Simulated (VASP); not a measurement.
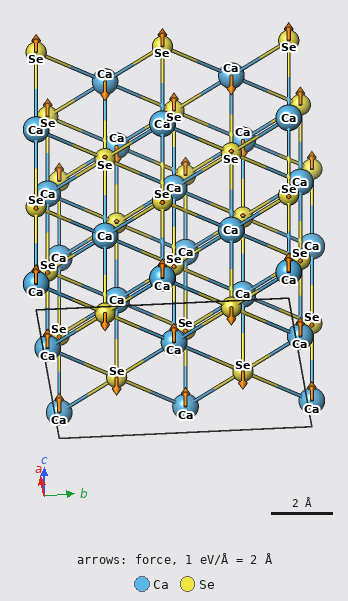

Starting geometry of a slab of composition CaSe with the computed forces as orange arrows. Style: ball-and-stick. Shown: the 2 × 2 repeat of the cell, outlined in the plane, without the vacuum, from a free direction.

The run lets the atoms move in a fixed cell.

Theory: Kohn-Sham DFT of a periodic cell, PBE, VASP PAW PBE potentials, recommended in VASP.

The input:
```
SYSTEM = CaSe
PREC     = Accurate       ! precision mode
ENCUT    = 230            ! plane-wave cutoff, eV
EDIFF    = 1E-6           ! SCF threshold, eV
ISMEAR   = 0              ! smearing method
SIGMA    = 0.03           ! smearing width, eV
LREAL    = .FALSE.        ! projectors in reciprocal space
LASPH    = .TRUE.         ! aspherical terms in the spheres
NELM     = 120            ! most SCF steps
ALGO     = Fast           ! electronic algorithm
ISIF     = 2              ! what is computed and relaxed
LWAVE    = .FALSE.        ! write WAVECAR
LCHARG   = .FALSE.        ! write CHGCAR
LDIPOL   = .TRUE.       
IDIPOL   = 3            
DIPOL    = 0.5 0.5 0.500
GGA      = PE             ! functional
IBRION   = 2              ! ionic algorithm
NSW      = 90             ! ionic steps
EDIFFG   = -0.01          ! ionic threshold
KPAR     = 2
```

Run as
```bash
cat potpaw_PBE.64/Ca_sv/POTCAR potpaw_PBE.64/Se/POTCAR > POTCAR
mpirun -np 2 vasp_std > vasp.out
```

Q: Is this structure relaxed? If not, where do the atoms go?

A: It isn't relaxed: the largest force vector, on Ca atoms, is 0.38 eV/Å. The atoms end up moving mostly along the starting forces (cosine between the two patterns 0.90). Over 9 geometry steps the energy falls by 57.7 meV per cell of the calculation. Largest force component: 0.38 eV/Å at the start, 0.0079 eV/Å at the end. The largest moves relative to the layer's centre, 0.081 Å, are those of Se atoms. Largest moves by element: Se 0.081 Å, Ca 0.074 Å. The cell stays as it was. Near-neighbour distances that change, for instance: Ca–Se 2.968 → 2.909 Å, Ca–Se 2.968 → 2.997 Å. Among the angles between lasting bonds that change: Ca–Se–Ca 180.0° → 174.0°, Se–Ca–Se 180.0° → 174.0°, Ca–Se–Ca 90.0° → 87.0°.

The PBE relaxation behind this (8 atoms in its input) took 2.5 min on 2 MPI ranks of Intel Xeon 6975P-C (Granite Rapids). The host was shared, so the time is rough.
